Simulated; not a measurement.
**Single-point calculation, with input and output: AlH₂SOF (charge +1)**

The run: single-point calculation of AlH₂SOF, charge +1, multiplicity 2. Method and program: B3LYP/6-31G*, UKS.

The geometry is that of the parent species in another charge or spin state. The geometry comes from this level: PBE0-D4/def2-TZVP.

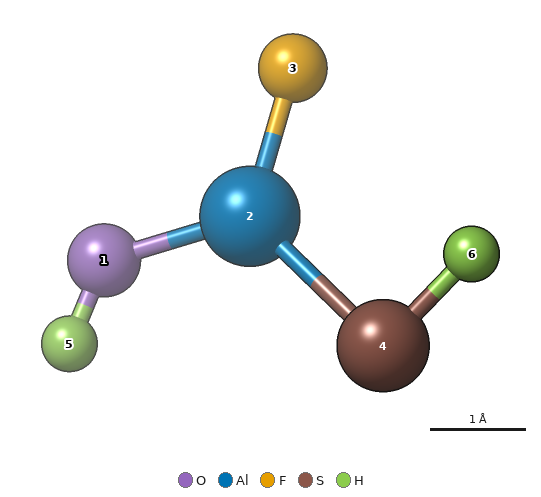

Figure 1. The input geometry (ball-and-stick view, seen at an oblique angle; atoms are numbered from 1 in the order of the input). Sticks mark near contacts. Bond lengths as drawn: Al–F 1.64 Å, Al–O 1.68 Å, Al–S 2.17 Å, H–O 0.95 Å and H–S 1.34 Å.

## Key numbers

| quantity | value |
| --- | --- |
| outcome | converged |
| total energy | −816.675684 hartree |
| basis functions | 72 |
| ⟨S²⟩ | 0.756 |
| SCF solution under orbital rotations | stable |
| HOMO (either spin) | −14.46 eV |
| LUMO (either spin) | −13.00 eV |
| hardware | 1 thread of AMD EPYC (Zen 5), 16 GiB of memory available, shared host |
| wall time | 3.9 s |
| peak memory | 0.33 GiB |

## The input
```yaml
crystal:
  periodic: [false, false, false]
  atoms:
    - {symbol: O, position_ang: [1.399600, -0.456300, -1.028900]}
    - {symbol: Al, position_ang: [0.238600, -0.260800, 0.168100]}
    - {symbol: F, position_ang: [0.421300, -1.101000, 1.565700]}
    - {symbol: S, position_ang: [-1.478600, 1.043100, -0.050300]}
    - {symbol: H, position_ang: [1.392200, -0.019300, -1.877900]}
    - {symbol: H, position_ang: [-1.931000, 0.730400, 1.177100]}
basis:
  gaussian:
    orbitals: "6-31G*"
total_charge: 1
magnetization:
  spin_polarized: true
  initial_magnetization: 1
hamiltonian:
  xc: {name: B3LYP}
accuracy: high
output: {orbitals: {seedname: orbitals}}
```

Launched with:
```bash
dft run input.yaml --threads 1 --pin off --max-ram 2610MiB --events-out events.jsonl --progress --plain --runs-dir runs
```

## Log
```
Functional definition: B3LYP
  name "B3LYP"
  parameter a0 = 0.2
  parameter ax = 0.72
  parameter ac = 0.81
  exchange = (1 - a0 - ax)*slater_x + ax*b88_x + a0*exact_x
  correlation = (1 - ac)*vwn_rpa_c + ac*lyp_c
1413 factors; integrals over basis functions are off by at most 3.3e-9 eV
mean field evaluation 1: about -22205.8535 eV, gradient 7.1e1 eV
mean field evaluation 2: about -22020.3489 eV, gradient 1.8e2 eV
mean field evaluation 4: about -22213.7942 eV, gradient 3.6e1 eV
mean field evaluation 8: about -22222.7840 eV, gradient 2.3e-1 eV
mean field evaluation 16: about -22222.8774 eV, gradient 1.3e-3 eV
mean field evaluation 32: about -22222.7041 eV, gradient 2.4e0 eV
mean field -22222.87744357 eV, -816.6756828439 hartree, gradient 8.9e-8 eV, S^2 0.756041; 2 other end points of the search recorded, 0 dependent functions left out
reference -22222.87748225 eV, -816.6756842654 hartree; 24, 23 occupied and 48, 49 virtual orbitals, 1413 factors
Total energy: -22222.87748225 eV, -816.6756842654 hartree
```
